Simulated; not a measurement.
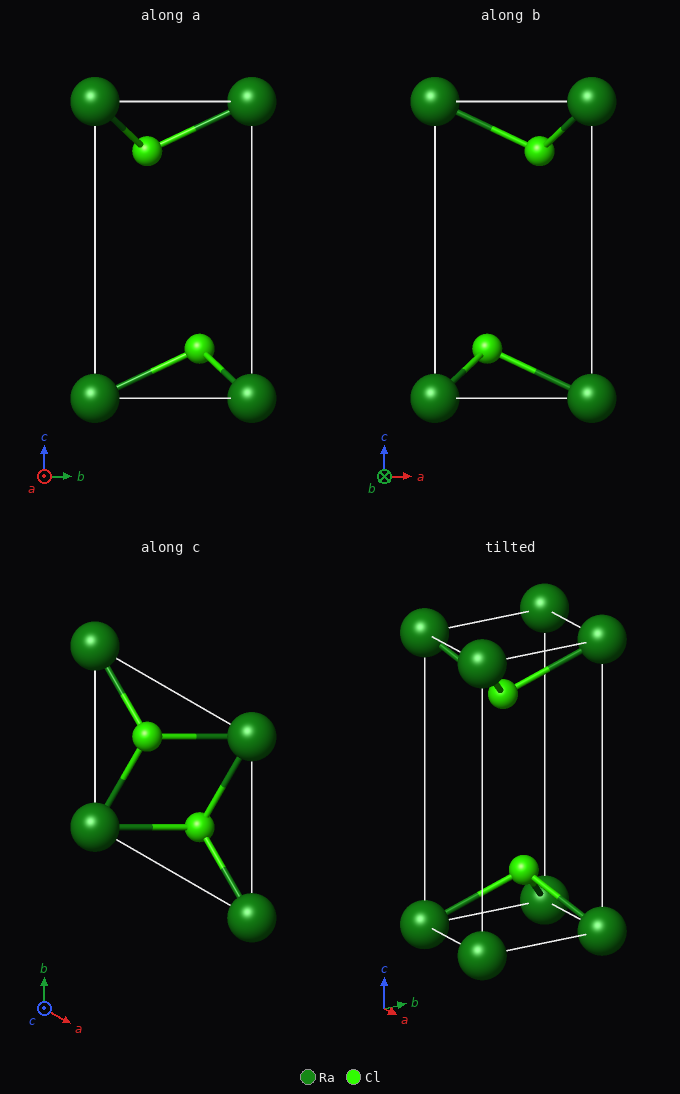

Ball-and-stick representation of a periodic structure, projected along the a axis, along the b axis, along the c axis and slightly off an axis. The lines enclose the conventional unit cell; boundary atoms appear with their images.

Lattice parameters: a = 4.9704 Å, b = 4.9704 Å, c = 8.1435 Å, α = 90.000°, β = 90.000°, γ = 120.000°.

> Reconstruct the structure as a CIF with its space group and independent sites.

```cif
data_structure
_symmetry_space_group_name_H-M 'P -3 m 1'
_symmetry_Int_Tables_number 164
_cell_length_a 4.9704
_cell_length_b 4.9704
_cell_length_c 8.1435
_cell_angle_alpha 90.000
_cell_angle_beta 90.000
_cell_angle_gamma 120.000
_cell_volume 174.23
loop_
_atom_site_label
_atom_site_type_symbol
_atom_site_symmetry_multiplicity
_atom_site_Wyckoff_symbol
_atom_site_fract_x
_atom_site_fract_y
_atom_site_fract_z
_atom_site_occupancy
Ra1 Ra 1 a 0.0000 0.0000 0.0000 1
Cl1 Cl 2 d 0.3333 0.6667 0.1672 1
```

The model was built from a structure type filled with these elements by a generator (whether the compound takes this form wasn't checked). Earlier steps of the study may have refined or changed the cell and positions. A calculation with the program used it as input.

Time and hardware: the r2SCAN phonon run behind this took 7.9 min of wall time on 4 threads of AMD EPYC 7571. Command: `dft run input.yaml --threads 4 --pin off --max-ram 8192MiB --backend cpu --events-out ev --progress --plain --runs-dir out`. The host was shared with other jobs. The program was a development build.
